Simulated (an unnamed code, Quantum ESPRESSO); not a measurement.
# The work function of Ni(100), 5 layers, one monolayer of C on top sites, level by level, part 5 of 12

How much energy does it take to lift an electron out of Ni(100), 5 layers, one monolayer of C on top sites, and how far do the settings matter?

Quantum ESPRESSO 7.5; plane-wave DFT, PBE, GBRV ultrasoft pseudopotentials; geometry and cross-check by the unnamed code with PAW datasets.

So far. Step 7 (Projected density of states): The atomic orbitals miss 0.2 % of the occupied states; for empty states the projections can miss much more. Step 8 (Ground state, with startingpot = atomic): From atomic densities this run did not converge under open boundaries; a start from the density of a periodic run is one way round.

## Step 10: Ground state: open boundaries by the effective screening medium

The run with open boundaries is repeated, now from the density of the periodic run.

Open boundaries by another road: assume_isolated = 'esm' with bc1, the slab centred on z = 0.

esm.in reads:

```
&control
  prefix = 'esm'
  outdir = './out'
  pseudo_dir = './pseudo'
  calculation = 'scf'
  tprnfor = .true.
/
&system
  ibrav = 0
  nat = 6
  ntyp = 2
  ecutwfc = 40
  ecutrho = 200
  occupations = 'smearing'
  smearing = 'mv'
  degauss = 0.02
  assume_isolated = 'esm'
  esm_bc = 'bc1'
  nspin = 2
  starting_magnetization(1) = 0.12
/
&electrons
  conv_thr = 1e-07
  mixing_beta = 0.4
  electron_maxstep = 120
  mixing_mode = 'local-TF'
  startingpot = 'file'
/
ATOMIC_SPECIES
  Ni  58.6934  ni_pbe_v1.4.uspp.F.UPF
  C   12.0110  c_pbe_v1.2.uspp.F.UPF
CELL_PARAMETERS angstrom
  2.48901586980000 0.00000000000000 0.00000000000000
  0.00000000000000 2.48901586980000 0.00000000000000
  0.00000000000000 0.00000000000000 26.04000000000000
ATOMIC_POSITIONS crystal
  Ni  0.000000000000 0.000000000000 -0.168558319898
  Ni  0.500000000000 0.500000000000 -0.100969994298
  Ni  0.000000000000 0.000000000000 -0.033381668598
  Ni  0.500000000000 0.500000000000 0.033440695370
  Ni  -0.000000000000 0.000000000000 0.104249706540
  C   0.000000000000 0.000000000000 0.168558319898
K_POINTS automatic
  12 12 1 0 0 0
```

On the command line:

```sh
cp -r out/esm.pre.save out/esm.save
OMP_NUM_THREADS=1 mpirun -n 4 pw.x -nk 4 -in esm.in > esm.out
```

The program printed:

```text
[banner, memory and clock lines left out]
Program PWSCF v.7.5 starts
[citation notice left out]

[...]
Message from routine setup:
[...]
bravais-lattice index     =            0
     lattice parameter (alat)  =       4.7036  a.u.
     unit-cell volume          =    1088.6616 (a.u.)^3
     number of atoms/cell      =            6
     number of atomic types    =            2
     number of electrons       =        94.00
     number of Kohn-Sham states=           56
     kinetic-energy cutoff     =      40.0000  Ry
     charge density cutoff     =     200.0000  Ry
     scf convergence threshold =      1.0E-07
     mixing beta               =       0.4000
     number of iterations used =            8  local-TF  mixing
     Exchange-correlation= SLA  PW   PBE  PBE
                           (   1   4   3   4   0   0   0)

     Effective Screening Medium Method
     Boundary Conditions: Vacuum-Slab-Vacuum
     total charge in unit cell        =   0.0000
     grid points for fit at edges     =        4

[...]
PseudoPot. # 1 for Ni read from file:
     ./pseudo/ni_pbe_v1.4.uspp.F.UPF
     Pseudo is Ultrasoft + core correction, Zval = 18.0
     Generated by new atomic code, or converted to UPF format
     Using radial grid of  865 points,  6 beta functions with:
                l(1) =   0
                l(2) =   0
                l(3) =   1
                l(4) =   1
                l(5) =   2
                l(6) =   2
     Q(r) pseudized with 10 coefficients,  rinner =    0.980   0.980   0.980
                                                       0.980   0.980

     PseudoPot. # 2 for C  read from file:
     ./pseudo/c_pbe_v1.2.uspp.F.UPF
     Pseudo is Ultrasoft + core correction, Zval =  4.0
     Generated by new atomic code, or converted to UPF format
     Using radial grid of  721 points,  4 beta functions with:
                l(1) =   0
                l(2) =   0
                l(3) =   1
                l(4) =   1
     Q(r) pseudized with  8 coefficients,  rinner =    1.100   1.100   1.100

     atomic species   valence    mass     pseudopotential
     Ni               18.00    58.69340     Ni( 1.00)
     C                 4.00    12.01100     C ( 1.00)

     Starting magnetic structure
     atomic species   magnetization
     Ni              0.120
     C               0.000

      8 Sym. Ops. (no inversion) found

[...]
number of k points=    28  Marzari-Vanderbilt smearing, width (Ry)=  0.0200
[...]
Dense  grid:    52065 G-vectors     FFT dimensions: (  24,  24, 225)

     Smooth grid:    37235 G-vectors     FFT dimensions: (  20,  20, 200)

     Check: negative core charge=   -0.000013
     Generating pointlists ...
     new r_m :   0.2775 (alat units)  1.3054 (a.u.) for type    1
     new r_m :   0.2775 (alat units)  1.3054 (a.u.) for type    2

     The initial density is read from file :
     ./out/esm.save/charge-density

     negative rho (up, down):  3.559E-04 4.177E-04
     Starting wfcs are   69 randomized atomic wfcs

     Self-consistent Calculation

     iteration #  1     ecut=    40.00 Ry     beta= 0.40
     Davidson diagonalization with overlap
     c_bands:  3 eigenvalues not converged
     c_bands:  4 eigenvalues not converged
     c_bands:  5 eigenvalues not converged
     c_bands:  5 eigenvalues not converged
     c_bands:  4 eigenvalues not converged
     c_bands:  2 eigenvalues not converged
     c_bands:  2 eigenvalues not converged
     c_bands:  4 eigenvalues not converged
     c_bands:  2 eigenvalues not converged
     c_bands:  2 eigenvalues not converged
     c_bands:  5 eigenvalues not converged
     c_bands:  3 eigenvalues not converged
     c_bands:  2 eigenvalues not converged
     c_bands:  5 eigenvalues not converged
     ethr =  1.00E-05,  avg # of iterations = 25.4

     negative rho (up, down):  5.946E-04 6.002E-04

     total energy              =   -1727.42091824 Ry
     estimated scf accuracy    <       3.63843964 Ry

     total magnetization       =     2.36 Bohr mag/cell
     absolute magnetization    =     2.87 Bohr mag/cell

     iteration #  2     ecut=    40.00 Ry     beta= 0.40
[...]
negative rho (up, down):  6.825E-04 7.373E-04

[...]
total energy              =   -1727.39759573 Ry
     estimated scf accuracy    <       6.48027016 Ry

     total magnetization       =     2.69 Bohr mag/cell
     absolute magnetization    =     3.14 Bohr mag/cell

     iteration #  3     ecut=    40.00 Ry     beta= 0.40
[...]
negative rho (up, down):  8.611E-04 8.238E-04

[...]
total energy              =   -1727.49220811 Ry
     estimated scf accuracy    <       1.24615456 Ry

     total magnetization       =     2.70 Bohr mag/cell
     absolute magnetization    =     3.17 Bohr mag/cell

     iteration #  4     ecut=    40.00 Ry     beta= 0.40
[...]
negative rho (up, down):  1.178E-03 1.114E-03

[...]
total energy              =   -1727.49408249 Ry
     estimated scf accuracy    <       0.69342360 Ry

     total magnetization       =     2.68 Bohr mag/cell
     absolute magnetization    =     3.14 Bohr mag/cell

     iteration #  5     ecut=    40.00 Ry     beta= 0.40
[...]
negative rho (up, down):  1.360E-03 1.292E-03

[...]
total energy              =   -1727.49537535 Ry
     estimated scf accuracy    <       0.09267283 Ry

     total magnetization       =     2.73 Bohr mag/cell
     absolute magnetization    =     3.18 Bohr mag/cell

     iteration #  6     ecut=    40.00 Ry     beta= 0.40
[...]
c_bands:  2 eigenvalues not converged
     c_bands:  2 eigenvalues not converged
     c_bands:  2 eigenvalues not converged
     c_bands:  2 eigenvalues not converged
     c_bands:  1 eigenvalues not converged
     c_bands:  2 eigenvalues not converged
[...]
negative rho (up, down):  1.277E-03 1.226E-03

[...]
total energy              =   -1727.49631680 Ry
     estimated scf accuracy    <       0.00275467 Ry

     total magnetization       =     2.81 Bohr mag/cell
     absolute magnetization    =     3.25 Bohr mag/cell

[...]
iteration # 26     ecut=    40.00 Ry     beta= 0.40
[...]
negative rho (up, down):  3.654E-04 4.270E-04

[...]
total energy              =   -1727.49681258 Ry
     estimated scf accuracy    <       0.00000023 Ry

     total magnetization       =     2.82 Bohr mag/cell
     absolute magnetization    =     3.27 Bohr mag/cell

     iteration # 27     ecut=    40.00 Ry     beta= 0.40
[...]
negative rho (up, down):  3.644E-04 4.259E-04

[...]
total energy              =   -1727.49681281 Ry
     estimated scf accuracy    <       0.00000037 Ry

     total magnetization       =     2.82 Bohr mag/cell
     absolute magnetization    =     3.27 Bohr mag/cell

     iteration # 28     ecut=    40.00 Ry     beta= 0.40
[...]
negative rho (up, down):  3.630E-04 4.244E-04

[...]
total energy              =   -1727.49681047 Ry
     estimated scf accuracy    <       0.00000014 Ry

     total magnetization       =     2.82 Bohr mag/cell
     absolute magnetization    =     3.27 Bohr mag/cell

     iteration # 29     ecut=    40.00 Ry     beta= 0.40
[...]
negative rho (up, down):  3.534E-04 4.148E-04

     Magnetic moment per site  (integrated on atomic sphere of radius R)
     atom   1 (R=0.278)  charge= 14.5238  magn=  0.7511
     atom   2 (R=0.278)  charge= 14.5036  magn=  0.7092
     atom   3 (R=0.278)  charge= 14.5047  magn=  0.6790
     atom   4 (R=0.278)  charge= 14.5148  magn=  0.6013
     atom   5 (R=0.278)  charge= 14.5191  magn=  0.0759
     atom   6 (R=0.278)  charge=  1.9717  magn=  0.0104

[...]
End of self-consistent calculation

 ------ SPIN UP ------------

          k = 0.0000 0.0000 0.0000 (  4687 PWs)   bands (ev):

  -109.6266-109.5372-109.5018-109.2539-109.1636 -70.6328 -69.9742 -69.8689
   -69.8516 -69.8516 -69.8070 -69.8070 -69.6555 -69.6555 -69.5912 -69.5911
   -69.5911 -69.5539 -69.5539 -69.4158 -17.8691 -14.3486 -13.0433 -11.4329
   -10.5089 -10.3240  -9.8024  -9.3690  -9.2138  -8.9445  -8.5237  -8.2522
    -8.1544  -8.1544  -7.9439  -7.9439  -7.4322  -7.3795  -7.3795  -7.2657
    -7.0576  -6.9989  -6.7569  -6.7129  -6.7129  -6.5848  -6.4243  -6.3382
    -6.3382  -6.3175  -5.9169  -4.2176  -1.8335  -1.8335  -1.0956  -0.0622

          k = 0.0000 0.0833 0.0000 (  4689 PWs)   bands (ev):

  -109.6259-109.5362-109.5013-109.2532-109.1629 -70.6321 -69.9726 -69.8773
   -69.8513 -69.8504 -69.8149 -69.8068 -69.6637 -69.6546 -69.5992 -69.5908
   -69.5890 -69.5612 -69.5533 -69.4152 -17.7533 -14.1722 -12.8817 -11.2915
   -10.4172 -10.2151  -9.7462  -9.3280  -9.1558  -8.9088  -8.5088  -8.2778
    -8.1766  -8.1298  -7.9893  -7.9400  -7.7002  -7.4315  -7.3627  -7.1363
    -7.0091  -7.0088  -6.8966  -6.8605  -6.7126  -6.5817  -6.5421  -6.4890
    -6.3930  -6.2878  -5.4831  -3.7824  -2.2994  -1.7842  -0.9232   0.1057

[...]
the Fermi energy is    -5.7030 ev

!    total energy              =   -1727.49684495 Ry
     estimated scf accuracy    <       0.00000004 Ry
     smearing contrib. (-TS)   =       0.00052897 Ry
     internal energy E=F+TS    =   -1727.49737392 Ry

     The total energy is F=E-TS. E is the sum of the following terms:
     one-electron contribution =   28390.14132899 Ry
     hartree contribution      =  -14214.77833451 Ry
     xc contribution           =    -180.92238569 Ry
     ewald contribution        =  -15721.93798271 Ry

     total magnetization       =     2.82 Bohr mag/cell
     absolute magnetization    =     3.27 Bohr mag/cell

     convergence has been achieved in  29 iterations

     negative rho (up, down):  3.534E-04 4.148E-04

     Forces acting on atoms (cartesian axes, Ry/au):

     atom    1 type  1   force =     0.00000000    0.00000000    0.01359254
     atom    2 type  1   force =     0.00000000    0.00000000   -0.01579363
     atom    3 type  1   force =     0.00000000    0.00000000    0.00220326
     atom    4 type  1   force =     0.00000000    0.00000000   -0.00253668
     atom    5 type  1   force =     0.00000000    0.00000000   -0.00044191
     atom    6 type  2   force =     0.00000000    0.00000000    0.00101522

     Total force =     0.021136     Total SCF correction =     0.002676
     SCF correction compared to forces is large: reduce conv_thr to get better values

[...]
```

This step gave:

```
free energy                                                    : -23503.7919 eV
Fermi energy                                                   : -5.703 eV
total moment                                                   : 2.82 μB
site moments                                                   : 0.7511, 0.7092, 0.679, 0.6013, 0.0759, 0.0104 μB
vacuum line at the lower end of the cell, over the Fermi level : 4.880 eV
vacuum line at the upper end of the cell, over the Fermi level : 6.526 eV
```

The potential energy, planar mean oscillates, so the rows of the table below give means over windows of 1.74 Å about each position, cut where the curve ends. Its maxima inside the range that stand out by 2 % of the span (Å: eV): -3.5: -2.12, -1.7: -2.22, 0.0: -2.34, 1.7: -1.73, 3.7: -0.344. Its minima: -4.4: -21.4, -2.7: -21.4, -0.9: -21.2, 0.9: -21.2, 2.7: -21.4, 4.4: -10.7.

Electrostatic potential energy of an electron; zero at the Fermi level. The potential energy, planar mean by z; means over each step:

```csv
z (Å),"potential energy, planar mean (eV)"
-12.09,4.88
-10.35,4.88
-8.61,4.88
-6.87,4.73
-5.13,-5.45
-3.39,-10.8
-1.65,-10.9
0.09,-11.1
1.83,-9.88
3.57,-8.04
5.31,1.98
7.05,6.50
8.79,6.53
10.53,6.53
12.27,6.53
```

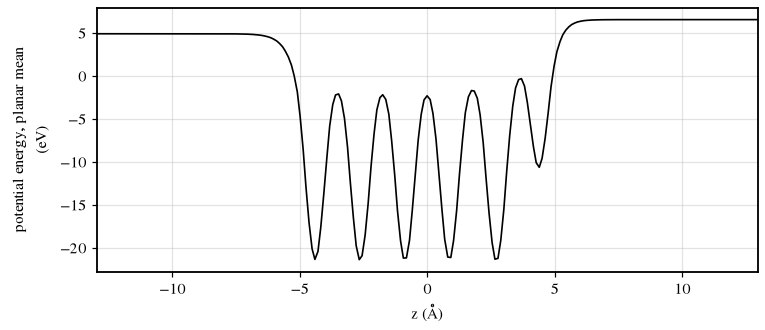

Potential energy, planar mean against z.

The vacuum levels are read from the outermost 0.7 Å of the cell on either side.

The run needed 29 iterations to bring the estimated error under 1e-07 Ry; the largest force on any atom, held or free, is 0.41 eV/Å. The cell keeps a moment of 2.8 μB.

The upper level is 6.526 eV against 6.523 eV from the periodic run.

## Step 11: SCF with pw.x, with startingpot = atomic

Level of this step: plane-wave DFT, revPBE, GBRV ultrasoft pseudopotentials made under PBE (Quantum ESPRESSO 7.5). input_dft overrides the functional of the files.

gbrv-revpbe.try.in is the input of step 10 with these lines changed:

```diff
@@ -1,3 +1,3 @@
 &control
-  prefix = 'esm'
+  prefix = 'gbrv-revpbe'
   outdir = './out'
@@ -13,2 +13,3 @@
   ecutrho = 200
+  input_dft = 'revpbe'
   occupations = 'smearing'
@@ -26,3 +27,2 @@
   mixing_mode = 'local-TF'
-  startingpot = 'file'
 /
```

On the command line:

```sh
OMP_NUM_THREADS=1 mpirun -n 4 pw.x -nk 4 -in gbrv-revpbe.try.in > gbrv-revpbe.try.out
```

The program printed:

```text
[banner, memory and clock lines left out]
Program PWSCF v.7.5 starts

          URL

     IMPORTANT: XC functional enforced from input :
     Exchange-correlation= REVPBE
                           (   1   4   4   4   0   0   0)
     Any further DFT definition will be discarded
     Please, verify this is what you really want

     Message from routine setup:
     using ibrav=0 with symmetry is DISCOURAGED, use correct ibrav instead

     G-vector sticks info

     bravais-lattice index     =            0
     lattice parameter (alat)  =       4.7036  a.u.
     unit-cell volume          =    1088.6616 (a.u.)^3
     number of atoms/cell      =            6
     number of atomic types    =            2
     number of electrons       =        94.00
     number of Kohn-Sham states=           56
     kinetic-energy cutoff     =      40.0000  Ry
     charge density cutoff     =     200.0000  Ry
     scf convergence threshold =      1.0E-07
     mixing beta               =       0.4000
     number of iterations used =            8  local-TF  mixing
     Exchange-correlation= REVPBE
                           (   1   4   4   4   0   0   0)

     Effective Screening Medium Method
     Boundary Conditions: Vacuum-Slab-Vacuum
     total charge in unit cell        =   0.0000
     grid points for fit at edges     =        4

     celldm(1)=   4.703558  celldm(2)=   0.000000  celldm(3)=   0.000000
     celldm(4)=   0.000000  celldm(5)=   0.000000  celldm(6)=   0.000000

     crystal axes: (cart. coord. in units of alat)
               a(1) = (   1.000000   0.000000   0.000000 )
               a(2) = (   0.000000   1.000000   0.000000 )
               a(3) = (   0.000000   0.000000  10.461966 )

     reciprocal axes: (cart. coord. in units 2 pi/alat)
               b(1) = (  1.000000  0.000000  0.000000 )
               b(2) = (  0.000000  1.000000  0.000000 )
               b(3) = (  0.000000  0.000000  0.095584 )

     PseudoPot. # 1 for Ni read from file:
     ./pseudo/ni_pbe_v1.4.uspp.F.UPF
     Pseudo is Ultrasoft + core correction, Zval = 18.0
     Generated by new atomic code, or converted to UPF format
     Using radial grid of  865 points,  6 beta functions with:
                l(1) =   0
                l(2) =   0
                l(3) =   1
                l(4) =   1
                l(5) =   2
                l(6) =   2
     Q(r) pseudized with 10 coefficients,  rinner =    0.980   0.980   0.980
                                                       0.980   0.980

     PseudoPot. # 2 for C  read from file:
     ./pseudo/c_pbe_v1.2.uspp.F.UPF
     Pseudo is Ultrasoft + core correction, Zval =  4.0
     Generated by new atomic code, or converted to UPF format
     Using radial grid of  721 points,  4 beta functions with:
                l(1) =   0
                l(2) =   0
[...]
c_bands:  3 eigenvalues not converged
     c_bands:  1 eigenvalues not converged
     c_bands:  3 eigenvalues not converged
     ethr =  1.00E-02,  avg # of iterations = 89.1

     negative rho (up, down):  2.175E+01 2.268E+01

     total energy              =  -12885.68997295 Ry
     estimated scf accuracy    <   45003.96811602 Ry

     total magnetization       =     0.29 Bohr mag/cell
     absolute magnetization    =     0.49 Bohr mag/cell

     iteration #  9     ecut=    40.00 Ry     beta= 0.40
     Davidson diagonalization with overlap
     c_bands:  1 eigenvalues not converged
     c_bands:  2 eigenvalues not converged
     ethr =  1.00E-02,  avg # of iterations =  6.7

     negative rho (up, down):  1.615E+01 1.704E+01

     total energy              =   -8827.81102458 Ry
     estimated scf accuracy    <   45316.24093810 Ry

     total magnetization       =     0.24 Bohr mag/cell
     absolute magnetization    =     0.57 Bohr mag/cell

     iteration # 10     ecut=    40.00 Ry     beta= 0.40
     Davidson diagonalization with overlap
     c_bands:  2 eigenvalues not converged
     c_bands:  1 eigenvalues not converged
     ethr =  1.00E-02,  avg # of iterations =  9.5

     negative rho (up, down):  8.291E+01 8.343E+01

     total energy              =  -61321.73730969 Ry
     estimated scf accuracy    <   44275.41884608 Ry

     total magnetization       =     0.61 Bohr mag/cell
     absolute magnetization    =     0.73 Bohr mag/cell

     iteration # 11     ecut=    40.00 Ry     beta= 0.40
     Davidson diagonalization with overlap
     c_bands:  2 eigenvalues not converged
     c_bands:  2 eigenvalues not converged
     c_bands:  5 eigenvalues not converged
     c_bands:  5 eigenvalues not converged
     c_bands:  5 eigenvalues not converged
     c_bands:  5 eigenvalues not converged
     c_bands:  2 eigenvalues not converged
     c_bands:  2 eigenvalues not converged
     ethr =  1.00E-02,  avg # of iterations = 56.4

     negative rho (up, down):  7.920E+01 8.015E+01

     total energy              =  -47212.85937843 Ry
     estimated scf accuracy    <   44846.38019471 Ry

     total magnetization       =    -0.05 Bohr mag/cell
     absolute magnetization    =     0.61 Bohr mag/cell

     iteration # 12     ecut=    40.00 Ry     beta= 0.40
     Davidson diagonalization with overlap
     c_bands:  1 eigenvalues not converged
     c_bands:  3 eigenvalues not converged
     c_bands:  4 eigenvalues not converged
     c_bands:  1 eigenvalues not converged
     c_bands:  3 eigenvalues not converged
     c_bands:  1 eigenvalues not converged
     c_bands:  5 eigenvalues not converged
     c_bands:  4 eigenvalues not converged
     c_bands:  4 eigenvalues not converged
     c_bands:  3 eigenvalues not converged
     c_bands:  1 eigenvalues not converged
     c_bands:  5 eigenvalues not converged
     ethr =  1.00E-02,  avg # of iterations = 59.7

     negative rho (up, down):  1.137E+02 1.144E+02

     total energy              =  -26917.57985918 Ry
     estimated scf accuracy    <   31601.87590016 Ry

     total magnetization       =     0.41 Bohr mag/cell
     absolute magnetization    =     0.79 Bohr mag/cell

     iteration # 13     ecut=    40.00 Ry     beta= 0.40
     Davidson diagonalization with overlap
[MPI's abort notice left out]

"abort". This may have caused other processes in the application to be
terminated by signals sent by prterun (as reported here).
```

This try failed: “exit 1”.

The message is a late symptom: the SCF loop had diverged, with an estimated accuracy of 3.16e+04 Ry in its last cycle.

(Continued in part 6 of 12.)

[Logs are printed without paths, hosts, clocks, repeated set-up lines and the standing remarks that a program may print on its own settings, such as how far it seeks lower states.]

[Hosts, paths, dates, database ids (printed as entryN), source tags and the programs' standing remarks are cut or masked in the printed files.]

[Maps of the electrostatic potential energy from the unnamed code leave out the sawtooth potential of an applied field or a dipole correction, so their vacuum need not be flat; planar profiles and work functions include it.]
